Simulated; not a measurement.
**Geometry relaxation, with input and output: C4H9Cl3Ge (part 2 of 2)**

Continued. System: C4H9Cl3Ge, SMILES CC(C)[CH2][Ge]([Cl])([Cl])[Cl]. Method: RKS PBE0-D4/def2-TZVP. The geometry: PBE-D4/def2-SVP start.

### Trajectory as extended XYZ (Å, eV, eV/Å), 6 of the 10 frames kept, from step=1 to step=10
```
17
Properties=species:S:1:pos:R:3:forces:R:3 step=1 energy=-98363.96974
C    -0.1952   -1.9902    0.6721    0.0206  -0.1739   0.1353
C    -0.3338   -0.6372   -0.0415   -0.0335  -0.0566  -0.2722
C    -1.5105    0.1698    0.5207   -0.1527   0.1015   0.1195
C     0.9957    0.1330    0.0440    0.2283  -0.0404   0.1851
Ge    1.0767    1.7771   -1.0202   -0.0518   0.1439  -0.0953
Cl    3.1367    2.3432   -1.3959   -0.5164  -0.1235   0.0776
Cl    0.1216    3.4693   -0.0497    0.2704  -0.3821  -0.2710
Cl    0.1020    1.4999   -2.9414    0.2534   0.1089   0.4580
H    -1.1321   -2.5779    0.5884    0.4432   0.3041   0.0252
H     0.0169   -1.8500    1.7533   -0.0993  -0.0452  -0.5118
H     0.6263   -2.5990    0.2424   -0.3884   0.3166   0.1909
H    -0.5353   -0.8366   -1.1178    0.0799   0.0748   0.5209
H    -1.3355    0.4409    1.5836   -0.0665  -0.1383  -0.5014
H    -1.6802    1.1122   -0.0378    0.0887  -0.4578   0.2472
H    -2.4487   -0.4187    0.4737    0.4701   0.2639   0.0071
H     1.2274    0.4407    1.0868   -0.1207  -0.1638  -0.4864
H     1.8489   -0.4769   -0.3205   -0.4254   0.2680   0.1714
17
Properties=species:S:1:pos:R:3:forces:R:3 step=3 energy=-98364.04865
C    -0.1914   -1.9722    0.6718    0.0105   0.0240  -0.0012
C    -0.3333   -0.6360   -0.0462   -0.0079   0.0118  -0.0166
C    -1.5019    0.1611    0.5136    0.0114  -0.0079  -0.0042
C     0.9822    0.1345    0.0401   -0.0051   0.0048  -0.0026
Ge    1.0678    1.7683   -1.0070   -0.0245  -0.0256   0.0154
Cl    3.1013    2.3151   -1.3851   -0.0018  -0.0087   0.0014
Cl    0.1516    3.4531   -0.0582    0.0090   0.0136   0.0041
Cl    0.1086    1.5156   -2.9034   -0.0052   0.0107  -0.0174
H    -1.1126   -2.5537    0.5918   -0.0077  -0.0023  -0.0029
H     0.0164   -1.8215    1.7350    0.0039  -0.0003   0.0180
H     0.6211   -2.5690    0.2515    0.0128  -0.0055  -0.0028
H    -0.5350   -0.8409   -1.1034   -0.0032  -0.0051  -0.0158
H    -1.3227    0.4314    1.5583   -0.0020   0.0048   0.0151
H    -1.6772    1.0852   -0.0413    0.0005   0.0062  -0.0088
H    -2.4214   -0.4258    0.4730   -0.0110  -0.0099  -0.0009
H     1.2076    0.4228    1.0715    0.0076   0.0034   0.0189
H     1.8198   -0.4683   -0.3216    0.0127  -0.0140   0.0002
17
Properties=species:S:1:pos:R:3:forces:R:3 step=5 energy=-98364.04950
C    -0.1883   -1.9700    0.6774   -0.0018   0.0035  -0.0019
C    -0.3314   -0.6397   -0.0510   -0.0053  -0.0006   0.0097
C    -1.5031    0.1585    0.5011    0.0059  -0.0054  -0.0072
C     0.9817    0.1329    0.0408   -0.0024   0.0071  -0.0091
Ge    1.0623    1.7693   -1.0014    0.0013  -0.0053   0.0053
Cl    3.0975    2.2972   -1.3984   -0.0001  -0.0006  -0.0029
Cl    0.1733    3.4594   -0.0354    0.0062   0.0016   0.0037
Cl    0.0816    1.5382   -2.8901   -0.0031   0.0051  -0.0052
H    -1.1083   -2.5542    0.6001   -0.0014  -0.0025  -0.0013
H     0.0168   -1.8097    1.7402    0.0006  -0.0031   0.0051
H     0.6267   -2.5687    0.2640    0.0052   0.0016   0.0008
H    -0.5273   -0.8510   -1.1086   -0.0017   0.0003   0.0025
H    -1.3264    0.4356    1.5447   -0.0044  -0.0007   0.0066
H    -1.6779    1.0797   -0.0596   -0.0033  -0.0029  -0.0064
H    -2.4219   -0.4303    0.4618   -0.0011   0.0011  -0.0028
H     1.2029    0.4190    1.0742    0.0035   0.0052   0.0032
H     1.8226   -0.4667   -0.3196    0.0020  -0.0045  -0.0001
17
Properties=species:S:1:pos:R:3:forces:R:3 step=6 energy=-98364.04997
C    -0.1850   -1.9686    0.6904    0.0052   0.0087   0.0040
C    -0.3279   -0.6478   -0.0556   -0.0217   0.0022  -0.0047
C    -1.5077    0.1521    0.4772    0.0183   0.0004  -0.0004
C     0.9802    0.1318    0.0404    0.0158  -0.0005  -0.0035
Ge    1.0590    1.7733   -0.9939    0.0158   0.0301  -0.0059
Cl    3.0921    2.2793   -1.4364   -0.0181  -0.0140   0.0041
Cl    0.2258    3.4671    0.0168   -0.0042  -0.0209  -0.0123
Cl    0.0349    1.5802   -2.8648   -0.0008   0.0044   0.0194
H    -1.1017   -2.5582    0.6157   -0.0020   0.0031  -0.0051
H     0.0127   -1.7922    1.7522   -0.0016  -0.0099   0.0004
H     0.6355   -2.5696    0.2909    0.0025   0.0070   0.0012
H    -0.5129   -0.8716   -1.1127   -0.0046   0.0016   0.0062
H    -1.3393    0.4428    1.5186   -0.0097  -0.0032   0.0049
H    -1.6818    1.0661   -0.0960   -0.0015  -0.0097  -0.0066
H    -2.4241   -0.4406    0.4385   -0.0001   0.0026  -0.0041
H     1.1943    0.4169    1.0757    0.0090   0.0113   0.0004
H     1.8268   -0.4614   -0.3169   -0.0023  -0.0133   0.0019
17
Properties=species:S:1:pos:R:3:forces:R:3 step=8 energy=-98364.04993 accepted=F
C    -0.1859   -1.9686    0.6960    0.0354   0.0165   0.0116
C    -0.3244   -0.6487   -0.0492   -0.0123   0.0390  -0.0950
C    -1.5061    0.1526    0.4714   -0.0370  -0.0206   0.0071
C     0.9841    0.1321    0.0394   -0.0136  -0.0243   0.0358
Ge    1.0592    1.7758   -0.9923    0.0003  -0.0183   0.0016
Cl    3.0894    2.2714   -1.4531   -0.0036  -0.0011   0.0015
Cl    0.2367    3.4650    0.0316   -0.0018   0.0014   0.0019
Cl    0.0132    1.5943   -2.8509   -0.0043   0.0003  -0.0048
H    -1.0978   -2.5631    0.6054   -0.0032   0.0012   0.0000
H    -0.0040   -1.7934    1.7603    0.0013  -0.0141   0.0195
H     0.6447   -2.5613    0.3056    0.0008  -0.0135   0.0065
H    -0.5089   -0.8751   -1.1054    0.0024  -0.0075  -0.0190
H    -1.3496    0.4469    1.5130   -0.0028   0.0099   0.0203
H    -1.6771    1.0617   -0.1097   -0.0027   0.0079   0.0003
H    -2.4205   -0.4433    0.4247   -0.0013   0.0165   0.0080
H     1.2019    0.4189    1.0733    0.0190   0.0058   0.0077
H     1.8259   -0.4659   -0.3198    0.0236   0.0009  -0.0027
17
Properties=species:S:1:pos:R:3:forces:R:3 step=10 energy=-98364.05039
C    -0.1842   -1.9670    0.6943    0.0007   0.0010  -0.0007
C    -0.3250   -0.6473   -0.0536    0.0019   0.0013  -0.0013
C    -1.5079    0.1525    0.4707   -0.0002   0.0005   0.0001
C     0.9843    0.1313    0.0421    0.0000   0.0020   0.0014
Ge    1.0598    1.7735   -0.9916   -0.0010  -0.0023   0.0010
Cl    3.0890    2.2701   -1.4550    0.0004  -0.0005  -0.0004
Cl    0.2371    3.4634    0.0314   -0.0008   0.0017   0.0011
Cl    0.0111    1.5907   -2.8490   -0.0003  -0.0001  -0.0018
H    -1.0972   -2.5608    0.6071    0.0005  -0.0004  -0.0004
H    -0.0001   -1.7921    1.7586   -0.0011  -0.0004   0.0014
H     0.6443   -2.5627    0.3037   -0.0002  -0.0010   0.0005
H    -0.5070   -0.8736   -1.1105   -0.0004  -0.0011  -0.0014
H    -1.3496    0.4454    1.5130   -0.0004  -0.0003   0.0004
H    -1.6796    1.0637   -0.1075   -0.0004   0.0003   0.0006
H    -2.4232   -0.4414    0.4252   -0.0006   0.0005   0.0001
H     1.2004    0.4190    1.0764    0.0007  -0.0001   0.0005
H     1.8287   -0.4653   -0.3147    0.0012  -0.0011  -0.0011
```

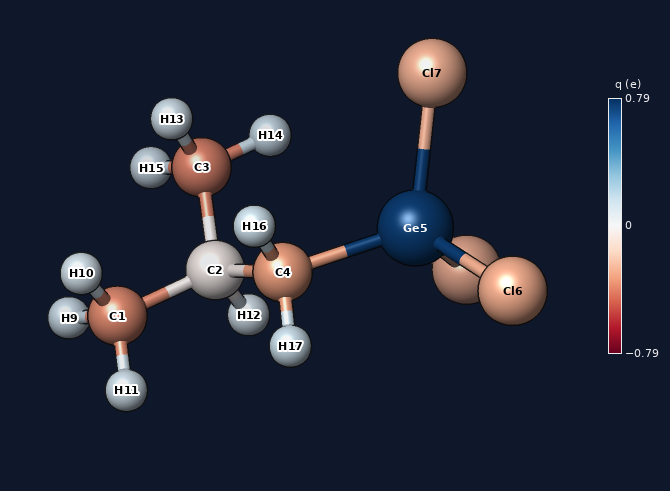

Figure 1. Mulliken charges, as the colour of each atom (ball-and-stick view, seen at a tilt; atoms are numbered from 1 in the order of the input; Mulliken charges depend strongly on the basis). By element: C −0.38 to −0.05, Ge +0.75, Cl −0.28 to −0.27 and H +0.10 to +0.16 e.

The run was set up as follows.

### The input
```yaml
crystal:
  periodic: [false, false, false]
  atoms:
    - {symbol: C, position_ang: [-0.195165, -1.990179, 0.672131]}
    - {symbol: C, position_ang: [-0.333768, -0.637165, -0.041468]}
    - {symbol: C, position_ang: [-1.510457, 0.169821, 0.520731]}
    - {symbol: C, position_ang: [0.995688, 0.133013, 0.044029]}
    - {symbol: Ge, position_ang: [1.076729, 1.777072, -1.020167]}
    - {symbol: Cl, position_ang: [3.136658, 2.343182, -1.395919]}
    - {symbol: Cl, position_ang: [0.121550, 3.469271, -0.049657]}
    - {symbol: Cl, position_ang: [0.101969, 1.499883, -2.941410]}
    - {symbol: H, position_ang: [-1.132093, -2.577926, 0.588407]}
    - {symbol: H, position_ang: [0.016867, -1.850003, 1.753316]}
    - {symbol: H, position_ang: [0.626334, -2.599016, 0.242386]}
    - {symbol: H, position_ang: [-0.535317, -0.836601, -1.117804]}
    - {symbol: H, position_ang: [-1.335465, 0.440880, 1.583566]}
    - {symbol: H, position_ang: [-1.680218, 1.112191, -0.037829]}
    - {symbol: H, position_ang: [-2.448746, -0.418698, 0.473731]}
    - {symbol: H, position_ang: [1.227440, 0.440707, 1.086768]}
    - {symbol: H, position_ang: [1.848894, -0.476932, -0.320510]}
basis:
  gaussian: {orbitals: def2-TZVP}
hamiltonian: {xc: pbe0, dispersion: d4}
relax: {f_tol: 0.005, max_steps: 150}
```

Launch command:
```bash
dft run in.yaml --threads 5 --pin off --events-out ev --progress --plain --max-ram 66560MiB --backend cuda --devices 0, --max-vram 37GiB
```

### Summary

- outcome: converged
- total energy: −98364.0504 eV
- mean-field energy: −98363.5586 eV
- dispersion energy: −0.4918 eV
- SCF solution under orbital rotations: stable
- largest force (length of the vector) at the end: 0.003 eV/Å
- dipole moment: 3.19 D
- hardware: 5 CPU threads and a GPU, shared host
- wall time: 36 s (CPU time 36 s)
- peak memory: 1.1 GiB

Hardware used: one NVIDIA H100 GPU, with 5 threads of AMD EPYC 7R13. The machine and GPU were shared, and the program was a development build.
